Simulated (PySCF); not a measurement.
## Run report: C₃H₁₂N₂Si, NMR shielding calculation

The run: NMR shielding calculation of C₃H₁₂N₂Si. Method and program: GIAO B97-2/pcSseg-1 NMR shielding, non-relativistic, gas phase (PySCF 2.14.0).

The geometry comes from this level: GFN2-xTB. Figures and captions count atoms from 1; the log counts them from 0 in places.

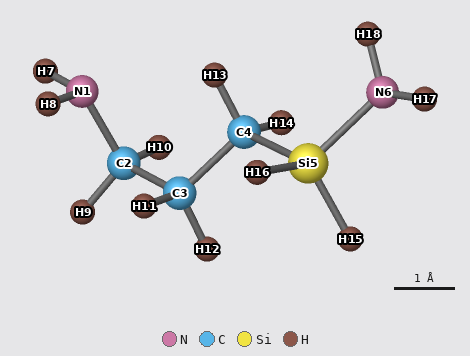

Fig. 1: The input geometry (ball-and-stick view, seen at a tilt; atoms are numbered from 1 in the order of the input). Bond lengths as drawn: C–C 1.52 to 1.53 Å, C–H 1.09 to 1.11 Å, C–N 1.46 Å, C–Si 1.90 Å, H–N 1.01 to 1.02 Å, H–Si 1.47 to 1.48 Å and N–Si 1.72 Å.

The input:
```
{"job": {"xc": "B97-2", "basis": "pcSseg-1", "kind": "nmr", "pop": false}, "charge": 0, "multiplicity": 1}
N     -2.522850     0.430363     0.441334
C     -2.097820    -0.143734    -0.826635
C     -0.693082    -0.731992    -0.694741
C      0.336782     0.331697    -0.338051
Si     2.057112    -0.392790    -0.011510
N      3.104605     0.957994     0.214201
H     -3.451197     0.829324     0.356199
H     -2.559171    -0.292955     1.152941
H     -2.784426    -0.927335    -1.195420
H     -2.086874     0.664679    -1.564031
H     -0.707641    -1.504496     0.078518
H     -0.422152    -1.214203    -1.636114
H     -0.028700     0.870384     0.537143
H      0.386426     1.059087    -1.149515
H      2.602354    -1.106982    -1.169653
H      1.979000    -1.330775     1.125640
H      4.083438     0.786264     0.373882
H      2.795436     1.721789     0.793637
```

The first line tells a small driver script what to run in PySCF; the rest is the geometry in Å.

Launch command:
```bash
OMP_NUM_THREADS=1 python <driver script> task.json out
```

Output:
```
coarse grid: 14448 points
cycle   1  E = -520.3458688691  dE =  3.585e-01  |g| = 5.987e-01  |ddm| = 3.601e+00
cycle   2  E = -520.2879341699  dE =  5.793e-02  |g| = 7.883e-01  |ddm| = 1.251e+00
cycle   3  E = -520.4297966741  dE = -1.419e-01  |g| = 4.747e-02  |ddm| = 7.698e-01
cycle   4  E = -520.4302034745  dE = -4.068e-04  |g| = 2.395e-02  |ddm| = 6.569e-02
cycle   5  E = -520.4303330901  dE = -1.296e-04  |g| = 6.225e-03  |ddm| = 2.570e-02
cycle   6  E = -520.4303423123  dE = -9.222e-06  |g| = 9.211e-04  |ddm| = 6.369e-03
final grid: 132000 points
cycle   7  E = -520.4499323716  dE = -6.168e-05  |g| = 2.714e-03  |ddm| = 2.496e-02
cycle   8  E = -520.4499326372  dE = -2.656e-07  |g| = 1.767e-03  |ddm| = 3.550e-03
cycle   9  E = -520.4499331814  dE = -5.441e-07  |g| = 7.622e-04  |ddm| = 2.062e-03
cycle  10  E = -520.4499333158  dE = -1.344e-07  |g| = 8.696e-05  |ddm| = 7.008e-04
cycle  11  E = -520.4499333168  dE = -9.825e-10  |g| = 5.565e-05  |ddm| = 1.207e-04
cycle  12  E = -520.4499333175  dE = -6.630e-10  |g| = 5.046e-06  |ddm| = 4.475e-05
```

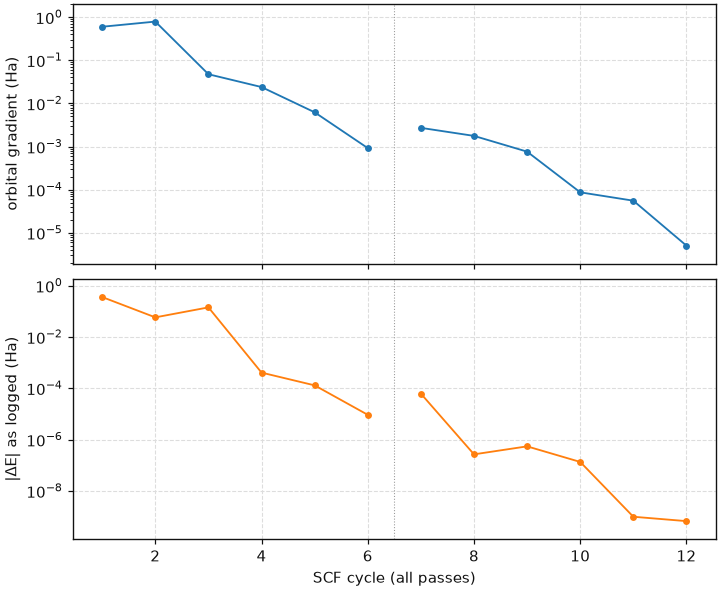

Fig. 2: Convergence of the self-consistent field: orbital gradient and size of the energy change against the SCF cycle. The dotted line marks the change from a coarse to the final integration grid. The first 6 cycles use a coarse grid, the final grid takes over at cycle 7, and the field converges after 12 cycles in all.

```
converged SCF energy = -520.4499333175

GIAO shielding tensors (ppm)
atom      isotropic    diamagn.    paramagn.     s11        s22        s33       span
  0 N      228.529     313.987     -85.458    184.274    242.121    259.192     74.917
  1 C      136.820     243.525    -106.705    123.664    137.654    149.142     25.478
  2 C      157.131     248.192     -91.061    148.614    154.128    168.652     20.039
  3 C      173.601     254.095     -80.493    151.474    178.009    191.321     39.847
  4 Si     384.091     879.820    -495.729    350.880    360.551    440.842     89.962
  5 N      260.508     315.285     -54.777    224.170    258.480    298.873     74.703
  6 H       31.007      28.932       2.075     23.521     27.991     41.509     17.988
  7 H       32.018      31.594       0.425     25.238     30.407     40.410     15.172
  8 H       28.311      28.661      -0.349     22.571     27.785     34.577     12.006
  9 H       29.274      30.122      -0.848     25.435     28.157     34.230      8.795
 10 H       30.733      33.057      -2.325     25.983     30.541     35.674      9.691
 11 H       30.310      31.859      -1.548     25.113     29.740     36.079     10.966
 12 H       29.638      33.530      -3.892     23.499     31.684     33.733     10.234
 13 H       31.277      33.260      -1.983     26.347     30.497     36.989     10.642
 14 H       27.237      29.741      -2.505     23.847     26.132     31.731      7.884
 15 H       26.969      30.349      -3.380     23.249     26.006     31.652      8.403
 16 H       31.954      27.875       4.079     24.090     27.390     44.382     20.292
 17 H       31.963      31.695       0.268     24.173     29.732     41.985     17.812
```

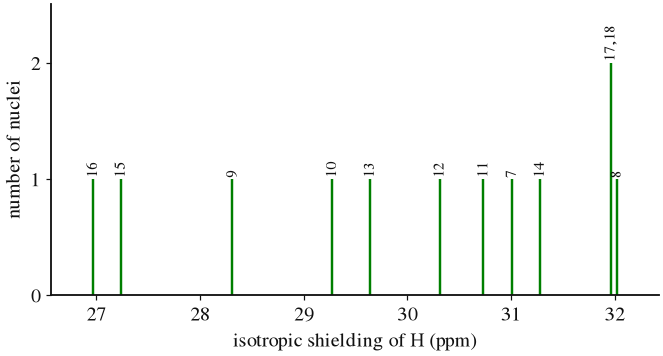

Fig. 3: Isotropic shieldings of the hydrogen nuclei in this fixed geometry, labelled by atom number; shielding grows to the right, so chemical shift grows to the left. The least shielded is H16 (27.0 ppm), the most shielded H8 (32.0 ppm).

Summary:

| quantity | value |
| --- | --- |
| outcome | converged |
| total energy | −520.449933 hartree |
| HOMO | −6.47 eV |
| LUMO | 1.08 eV |
| dipole moment | 1.24 D |
| isotropic shielding, N | 228.5 to 260.5 ppm |
| isotropic shielding, C | 136.8 to 173.6 ppm |
| isotropic shielding, Si | 384.1 ppm |
| isotropic shielding, H | 27.0 to 32.0 ppm |
| hardware | 1 CPU thread, shared host |
| wall time | 16 s |
| peak memory | 0.82 GiB |

Hardware used: one thread of Arm Neoverse V2. The machine was shared with other jobs.
